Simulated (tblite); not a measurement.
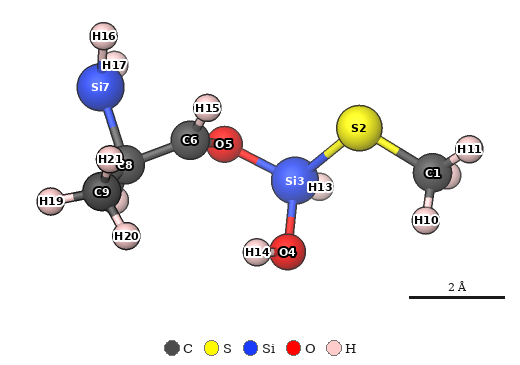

Figure 1. The starting structure (ball-and-stick view, seen at a tilt; atoms are numbered from 1 in the order of the input).

# C4H12O2SSi2: geometry relaxation (part 1 of 4)

The run: geometry relaxation of C4H12O2SSi2. Method and program: GFN2-xTB geometry optimisation, gas phase (tblite 0.8.0).

It belongs to a series of runs on one base structure; here: constitutional isomer.

**The input**
```
{"job": {"kind": "relax", "xc": "GFN2-xTB", "basis": "xTB"}, "charge": 0, "multiplicity": 1}
C      4.175000    -0.648800    -0.252900
S      2.674900    -0.500900     0.751100
Si     1.507200     0.901700    -0.322300
O      1.163900     0.225500    -1.802300
O      0.080300     1.179200     0.501700
C     -0.851200     0.071700     0.640300
Si    -2.575600     0.884100     1.822100
C     -2.221800     0.298800     0.180000
C     -2.963500    -0.901300    -0.338100
H      3.920000    -1.025600    -1.244800
H      4.855000    -1.349600     0.220500
H      4.664700     0.318400    -0.341500
H      2.259500     2.157800    -0.500600
H      0.398000    -0.369900    -1.771900
H     -0.604500    -0.734600     1.320500
H     -2.654500    -0.133500     2.916600
H     -2.022300     2.192700     2.255600
H     -2.332400     1.070400    -0.574700
H     -4.025100    -0.657900    -0.505800
H     -2.537700    -1.214000    -1.291800
H     -2.918600    -1.747300     0.348300
```

The first line tells a small driver script what to run in tblite; the rest is the geometry in Å.

Run on 1 CPU thread, shared host.

Launch command:
```bash
OMP_NUM_THREADS=1 python <driver script> task.json out
```

**Output**
```
step      E/eV     max force
  0    -803.58500    3.851
  1    -803.89614    1.571
  2    -804.00820    1.505
  3    -804.16575    1.712
  4    -804.34463    2.094
  5    -804.49758    1.722
  6    -804.66507    1.030
  7    -804.72871    0.974
  8    -804.77254    0.877
  9    -804.83535    0.596
 10    -804.86725    0.582
 11    -804.89986    0.438
 12    -804.92138    0.335
 13    -804.93800    0.337
 14    -804.95298    0.348
 15    -804.96556    0.253
 16    -804.97320    0.179
 17    -804.97785    0.194
 18    -804.98114    0.167
 19    -804.98401    0.161
 20    -804.98647    0.115
 21    -804.98859    0.142
 22    -804.99054    0.165
 23    -804.99222    0.130
 24    -804.99340    0.083
 25    -804.99417    0.068
 26    -804.99482    0.067
 27    -804.99560    0.080
 28    -804.99658    0.085
 29    -804.99767    0.080
 30    -804.99865    0.073
 31    -804.99939    0.069
 32    -804.99993    0.062
 33    -805.00044    0.061
 34    -805.00094    0.052
 35    -805.00135    0.052
 36    -805.00165    0.041
 37    -805.00188    0.039
 38    -805.00211    0.041
 39    -805.00236    0.042
 40    -805.00259    0.034
 41    -805.00279    0.039
 42    -805.00294    0.036
 43    -805.00309    0.030
 44    -805.00328    0.033
 45    -805.00351    0.041
 46    -805.00377    0.046
 47    -805.00399    0.041
 48    -805.00418    0.029
 49    -805.00437    0.033
 50    -805.00463    0.044
 51    -805.00491    0.040
 52    -805.00516    0.039
 53    -805.00534    0.043
 54    -805.00554    0.038
 55    -805.00582    0.047
 56    -805.00619    0.049
 57    -805.00650    0.047
 58    -805.00673    0.040
 59    -805.00690    0.032
 60    -805.00710    0.031
 61    -805.00727    0.032
 62    -805.00744    0.032
 63    -805.00763    0.042
 64    -805.00799    0.051
 65    -805.00865    0.068
 66    -805.00975    0.103
 67    -805.01115    0.122
 68    -805.01307    0.186
 69    -804.98880    1.371
 70    -805.01526    0.100
 71    -805.01636    0.087
 72    -805.01998    0.360
 73    -805.02133    0.062
 74    -805.02222    0.071
 75    -805.02464    0.221
 76    -805.02603    0.082
 77    -805.02792    0.095
 78    -805.02951    0.061
 79    -805.03033    0.085
 80    -805.03119    0.165
 81    -805.03209    0.179
 82    -805.03291    0.223
 83    -805.03362    0.072
 84    -805.03432    0.120
 85    -805.03501    0.083
 86    -805.03564    0.036
 87    -805.03603    0.039
 88    -805.03638    0.041
 89    -805.03663    0.073
 90    -805.03695    0.040
 91    -805.03730    0.040
 92    -805.03751    0.045
 93    -805.03779    0.052
 94    -805.03804    0.050
 95    -805.03828    0.029
 96    -805.03845    0.022
 97    -805.03855    0.045
 98    -805.03859    0.035
 99    -805.03869    0.040
100    -805.03880    0.066
101    -805.03898    0.074
102    -805.03909    0.049
103    -805.03919    0.024
104    -805.03931    0.042
105    -805.03951    0.081
106    -805.03980    0.102
107    -805.04012    0.082
108    -805.04039    0.038
109    -805.04060    0.031
110    -805.04083    0.050
111    -805.04104    0.039
112    -805.04118    0.032
113    -805.04129    0.024
114    -805.04140    0.028
115    -805.04156    0.032
116    -805.04183    0.050
117    -805.04221    0.065
118    -805.04254    0.042
119    -805.04276    0.034
120    -805.04299    0.036
121    -805.04327    0.042
122    -805.04357    0.040
123    -805.04382    0.030
124    -805.04402    0.033
125    -805.04422    0.057
126    -805.04450    0.067
127    -805.04490    0.071
128    -805.04525    0.045
129    -805.04553    0.048
130    -805.04581    0.044
131    -805.04611    0.040
132    -805.04648    0.040
133    -805.04680    0.034
134    -805.04700    0.051
135    -805.04716    0.046
136    -805.04740    0.084
137    -805.04768    0.082
138    -805.04796    0.089
139    -805.04830    0.064
140    -805.04876    0.061
141    -805.04941    0.081
142    -805.05019    0.100
143    -805.05076    0.150
144    -805.05238    0.151
145    -805.05436    0.103
146    -805.05648    0.277
147    -805.06282    0.300
148    -805.06856    0.237
149    -805.07514    0.297
150    -805.07484    0.217
151    -805.08034    0.095
152    -805.08222    0.173
153    -805.08402    0.141
154    -805.08647    0.193
155    -805.08792    0.109
156    -805.08962    0.107
157    -805.09129    0.097
158    -805.09292    0.130
159    -805.09561    0.165
160    -805.09936    0.168
161    -805.10293    0.139
162    -805.10464    0.179
163    -805.10710    0.121
164    -805.10919    0.134
165    -805.11129    0.129
166    -805.11337    0.091
167    -805.11509    0.098
168    -805.11666    0.106
169    -805.11779    0.092
170    -805.11745    0.331
171    -805.12005    0.070
172    -805.12096    0.059
173    -805.12258    0.052
174    -805.12317    0.070
175    -805.12437    0.073
176    -805.12509    0.099
177    -805.12607    0.075
178    -805.12721    0.082
179    -805.12879    0.113
180    -805.13015    0.139
181    -805.13105    0.285
182    -805.13278    0.077
183    -805.13406    0.067
184    -805.13593    0.067
185    -805.13757    0.121
186    -805.13985    0.112
187    -805.14292    0.097
188    -805.14522    0.248
189    -805.14409    0.359
190    -805.14785    0.095
191    -805.14879    0.161
192    -805.15076    0.232
193    -805.15235    0.195
194    -805.15443    0.193
195    -805.15617    0.075
196    -805.15695    0.167
197    -805.15817    0.053
198    -805.15895    0.058
199    -805.16006    0.147
200    -805.16097    0.125
201    -805.16155    0.055
202    -805.16233    0.044
203    -805.16307    0.047
204    -805.16355    0.051
205    -805.16382    0.042
206    -805.16401    0.029
207    -805.16417    0.023
208    -805.16429    0.017
209    -805.16438    0.021
210    -805.16445    0.025
211    -805.16454    0.030
212    -805.16465    0.028
213    -805.16481    0.026
214    -805.16499    0.025
215    -805.16521    0.033
216    -805.16546    0.034
217    -805.16576    0.048
218    -805.16610    0.058
219    -805.16650    0.070
220    -805.16687    0.073
221    -805.16724    0.059
222    -805.16755    0.042
223    -805.16779    0.036
224    -805.16795    0.037
225    -805.16810    0.040
226    -805.16827    0.044
227    -805.16849    0.045
228    -805.16872    0.047
229    -805.16893    0.042
230    -805.16911    0.039
231    -805.16930    0.030
232    -805.16946    0.025
233    -805.16957    0.023
234    -805.16970    0.029
235    -805.16989    0.033
236    -805.17019    0.031
237    -805.17060    0.032
238    -805.17100    0.028
239    -805.17128    0.033
240    -805.17144    0.025
241    -805.17151    0.028
242    -805.17158    0.038
243    -805.17162    0.021
244    -805.17167    0.021
245    -805.17170    0.013
246    -805.17174    0.011
247    -805.17176    0.011
248    -805.17180    0.012
249    -805.17183    0.012
250    -805.17187    0.013
251    -805.17191    0.014
252    -805.17195    0.011
253    -805.17198    0.012
254    -805.17200    0.009
```

**Trajectory as extended XYZ (Å, eV, eV/Å), 39 of the 255 frames kept, from step=0 to step=254**
```
21
Properties=species:S:1:pos:R:3:forces:R:3 step=0 energy=-803.58500
C     4.1750   -0.6488   -0.2529    0.1560   0.0490  -0.4950
S     2.6749   -0.5009    0.7511    0.2350  -0.4650   0.6560
Si    1.5072    0.9017   -0.3223   -0.8960   0.5270  -0.5600
O     1.1639    0.2255   -1.8023   -0.2840   0.0430   0.7970
O     0.0803    1.1792    0.5017    0.2860  -1.5360  -0.3750
C    -0.8512    0.0717    0.6403    0.1260   1.5910   0.7540
Si   -2.5756    0.8841    1.8221    0.2930   1.0580   3.6910
C    -2.2218    0.2988    0.1800    0.2330  -0.9030  -3.0220
C    -2.9635   -0.9013   -0.3381   -0.6010  -0.5990  -0.2420
H     3.9200   -1.0256   -1.2448   -0.0310   0.1050   0.1150
H     4.8550   -1.3496    0.2205   -0.1420  -0.0010   0.1590
H     4.6647    0.3184   -0.3415   -0.0790  -0.0090   0.0200
H     2.2595    2.1578   -0.5006   -0.5410  -0.4870   0.0390
H     0.3980   -0.3699   -1.7719    0.4430   0.3420  -0.1910
H    -0.6045   -0.7346    1.3205    0.2990   0.2150  -0.5140
H    -2.6545   -0.1335    2.9166   -0.0400   0.4560  -0.5450
H    -2.0223    2.1927    2.2556   -0.3250  -0.5650  -0.2390
H    -2.3324    1.0704   -0.5747    0.4830   0.2820  -0.1010
H    -4.0251   -0.6579   -0.5058    0.3740  -0.0950   0.0730
H    -2.5377   -1.2140   -1.2918   -0.0320  -0.0930   0.0000
H    -2.9186   -1.7473    0.3483    0.0430   0.0830  -0.0200
21
Properties=species:S:1:pos:R:3:forces:R:3 step=7 energy=-804.72871
C     4.1739   -0.6454   -0.2649    0.0260   0.0030  -0.0160
S     2.7013   -0.5219    0.7967    0.0120  -0.1210   0.1480
Si    1.4819    0.8499   -0.3060   -0.3070   0.1270  -0.2330
O     1.1692    0.2369   -1.7945    0.0670  -0.0720   0.1590
O     0.0882    1.0897    0.4778    0.1520   0.3970   0.0340
C    -0.9478    0.2409    0.9038    0.5440  -0.1960  -0.4940
Si   -2.3876    0.8784    1.9031    0.1490   0.2910   0.9180
C    -2.2542    0.3108    0.1116    0.1120  -0.0350   0.0550
C    -2.9632   -0.9328   -0.3726   -0.0770   0.0110  -0.0230
H     3.9031   -1.0137   -1.2509   -0.0330   0.0310   0.0710
H     4.8359   -1.3471    0.2334    0.0200   0.0160  -0.0750
H     4.6525    0.3267   -0.3430   -0.0340  -0.0190   0.0010
H     2.1607    2.1266   -0.4989   -0.3020  -0.2610   0.0890
H     0.4193   -0.3596   -1.8227    0.1030   0.0450  -0.1980
H    -0.5668   -0.7268    1.1668    0.0610  -0.5620  -0.2180
H    -2.6864   -0.1330    2.9189   -0.2530   0.2480  -0.1510
H    -2.0573    2.2412    2.2610   -0.4050   0.1220   0.0090
H    -2.2480    1.1137   -0.6203    0.0470  -0.0770  -0.0220
H    -4.0168   -0.6852   -0.5134    0.0300  -0.1570  -0.1050
H    -2.5613   -1.2840   -1.3279   -0.0110   0.0400   0.1390
H    -2.9054   -1.7483    0.3519    0.0990   0.1690  -0.0880
21
Properties=species:S:1:pos:R:3:forces:R:3 step=13 energy=-804.93800
C     4.1651   -0.6432   -0.2581   -0.0590   0.0090   0.0100
S     2.6909   -0.5326    0.8162    0.0500  -0.0040  -0.0470
Si    1.4491    0.8247   -0.3076    0.1910  -0.1110   0.0010
O     1.1937    0.2048   -1.7894    0.0270  -0.0850  -0.0780
O     0.0890    1.1171    0.5003    0.1230   0.0390  -0.0710
C    -0.8960    0.1997    0.8837   -0.1120  -0.0210   0.0900
Si   -2.2466    0.8952    1.9889   -0.1850  -0.0660  -0.2100
C    -2.2332    0.3278    0.1562   -0.3240   0.0250  -0.0900
C    -2.9535   -0.9132   -0.3594    0.0840   0.0360   0.0920
H     3.8810   -1.0052   -1.2414   -0.0410   0.0230   0.0290
H     4.8433   -1.3459    0.2168   -0.0430   0.0270  -0.0120
H     4.6384    0.3313   -0.3395   -0.0650  -0.0150   0.0300
H     2.0797    2.1020   -0.4821    0.0090   0.1510  -0.0020
H     0.4358   -0.3640   -1.9074   -0.0020  -0.0320  -0.1190
H    -0.5283   -0.8036    1.0308    0.1680  -0.2210  -0.0590
H    -2.7841   -0.0856    2.9189   -0.0750   0.1310   0.0080
H    -2.1798    2.3181    2.2776   -0.0710  -0.1630  -0.0220
H    -2.2169    1.1042   -0.6076    0.0310   0.0490   0.1660
H    -4.0146   -0.7169   -0.5363    0.1630   0.1000   0.1290
H    -2.5456   -1.2718   -1.3089    0.1350   0.1330   0.0950
H    -2.8762   -1.7258    0.3581   -0.0050  -0.0040   0.0620
21
Properties=species:S:1:pos:R:3:forces:R:3 step=20 energy=-804.98647
C     4.1533   -0.6420   -0.2572   -0.0310   0.0060   0.0110
S     2.6909   -0.5412    0.8247   -0.0440   0.0570  -0.0650
Si    1.4628    0.8086   -0.3247    0.0290  -0.0760   0.0410
O     1.2245    0.1675   -1.8042    0.0600  -0.0220  -0.0110
O     0.1014    1.0976    0.4860    0.0120  -0.0460   0.0130
C    -0.8824    0.1776    0.8873   -0.0860   0.0300  -0.0710
Si   -2.2552    0.8763    1.9830    0.0460  -0.0420   0.0190
C    -2.2310    0.3378    0.1691   -0.0650   0.0020  -0.0410
C    -2.9348   -0.9027   -0.3382    0.0500   0.0240   0.0100
H     3.8584   -0.9966   -1.2395   -0.0060   0.0140   0.0100
H     4.8373   -1.3434    0.2089    0.0000   0.0020  -0.0240
H     4.6157    0.3374   -0.3311   -0.0150  -0.0100  -0.0020
H     2.0519    2.1152   -0.4780    0.0060  -0.0060  -0.0240
H     0.4491   -0.3667   -1.9672    0.0360   0.0210  -0.0340
H    -0.5036   -0.8393    0.9699   -0.0410   0.0750   0.0650
H    -2.8509   -0.0394    2.9320   -0.0660  -0.0520   0.0590
H    -2.2381    2.2931    2.2721    0.0160   0.0280  -0.0010
H    -2.2115    1.1310   -0.5750    0.0210  -0.0210   0.0420
H    -3.9922   -0.7007   -0.5117    0.0730   0.0070  -0.0150
H    -2.4933   -1.2381   -1.2781   -0.0230  -0.0260   0.0030
H    -2.8613   -1.7152    0.3817    0.0250   0.0350   0.0130
21
Properties=species:S:1:pos:R:3:forces:R:3 step=27 energy=-804.99560
C     4.1439   -0.6394   -0.2586   -0.0010  -0.0010  -0.0020
S     2.6869   -0.5426    0.8270   -0.0150   0.0180  -0.0130
Si    1.4661    0.7957   -0.3319    0.0000  -0.0420   0.0560
O     1.2625    0.1466   -1.8128    0.0100  -0.0100   0.0040
O     0.1054    1.0866    0.4788   -0.0330  -0.0180  -0.0030
C    -0.8904    0.1848    0.8862   -0.0040   0.0010   0.0340
Si   -2.2591    0.8626    2.0003   -0.0010   0.0190  -0.0450
C    -2.2391    0.3492    0.1755    0.0580  -0.0380  -0.0390
C    -2.9214   -0.8991   -0.3359   -0.0020   0.0340   0.0150
H     3.8461   -0.9888   -1.2413   -0.0150   0.0090  -0.0070
H     4.8312   -1.3422    0.1991    0.0120  -0.0120  -0.0080
H     4.6049    0.3403   -0.3299   -0.0020   0.0050  -0.0030
H     2.0443    2.1068   -0.4876    0.0200   0.0100  -0.0120
H     0.4729   -0.3557   -2.0033    0.0260   0.0080  -0.0430
H    -0.5224   -0.8334    0.9855   -0.0160   0.0270   0.0090
H    -2.8867   -0.0413    2.9467    0.0120  -0.0100  -0.0160
H    -2.2433    2.2836    2.2685    0.0040   0.0340   0.0290
H    -2.2119    1.1464   -0.5637   -0.0350  -0.0180   0.0450
H    -3.9754   -0.6979   -0.5166   -0.0250  -0.0450  -0.0170
H    -2.4798   -1.2452   -1.2726    0.0220   0.0210   0.0400
H    -2.8435   -1.7001    0.3964   -0.0140   0.0070  -0.0230
21
Properties=species:S:1:pos:R:3:forces:R:3 step=33 energy=-805.00044
C     4.1372   -0.6378   -0.2621    0.0030  -0.0010  -0.0050
S     2.6879   -0.5466    0.8333    0.0160  -0.0140   0.0400
Si    1.4664    0.7830   -0.3251   -0.0160  -0.0030  -0.0160
O     1.2970    0.1295   -1.8075    0.0150  -0.0050  -0.0380
O     0.1008    1.0791    0.4732   -0.0150   0.0020   0.0030
C    -0.8980    0.1897    0.8968    0.0020  -0.0060  -0.0090
Si   -2.2697    0.8733    2.0028   -0.0040   0.0170   0.0290
C    -2.2446    0.3499    0.1823   -0.0120   0.0310   0.0350
C    -2.9187   -0.8975   -0.3334    0.0040  -0.0230   0.0020
H     3.8296   -0.9781   -1.2448   -0.0070  -0.0010  -0.0090
H     4.8286   -1.3440    0.1845    0.0020  -0.0070  -0.0110
H     4.5970    0.3427   -0.3307    0.0040   0.0060   0.0010
H     2.0457    2.0931   -0.4987    0.0050   0.0020   0.0270
H     0.5062   -0.3426   -2.0570    0.0060   0.0090   0.0020
H    -0.5366   -0.8295    1.0093   -0.0100   0.0260  -0.0060
H    -2.8972   -0.0438    2.9378    0.0210   0.0170  -0.0040
H    -2.2442    2.2935    2.2831   -0.0120  -0.0070   0.0110
H    -2.2261    1.1557   -0.5444    0.0060   0.0000  -0.0470
H    -3.9730   -0.7171   -0.5327   -0.0120   0.0160   0.0070
H    -2.4577   -1.2425   -1.2590    0.0330  -0.0070  -0.0260
H    -2.8393   -1.6932    0.4022   -0.0280  -0.0520   0.0140
```

Run time: the GFN2-xTB geometry optimisation behind this (21 atoms in its input) took 4.6 s of wall time on one thread of Arm Neoverse N1, with a peak memory of 0.18 GiB. The machine was shared, so the time is rough.
